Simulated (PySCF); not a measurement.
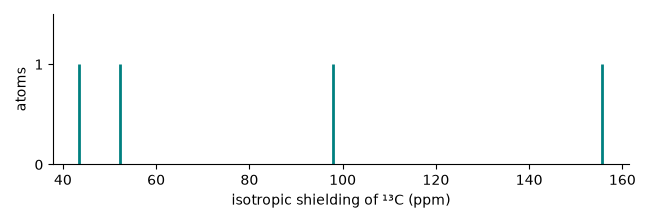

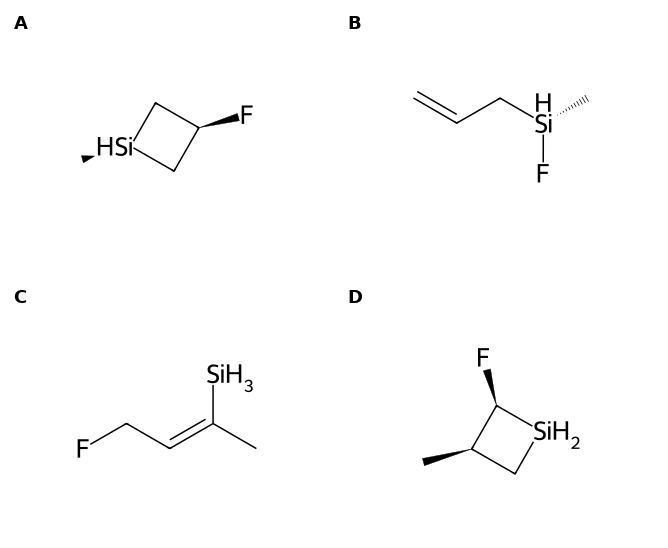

The sticks are computed shieldings of one of the molecules, for one fixed geometry (GFN2-xTB) with near-equal lines merged to their mean. Low shielding means a high chemical shift. Method: GIAO PBE0/pcSseg-1 NMR shielding, non-relativistic, gas phase (PySCF 2.14.0).

### Match the spectrum to a structure.

C, `C/C([SiH3])=C/CF`. Its 4 C atoms give lines at 43.5, 52.3, 97.8, 155.7 ppm.

The geometry is semi-empirical. Around Si such bond lengths and angles can be off by a tenth of an ångström or more and by several degrees, and values that hang on the shape move with them.

Timing: 4 timed runs behind this (PBE0/pcSseg-1 NMR shielding; inputs of 15 atoms) needed 21 to 36 s of wall time each, on one thread of Arm Neoverse V1 or Intel Xeon at 2.7 GHz. The hosts were shared, so the times are rough.
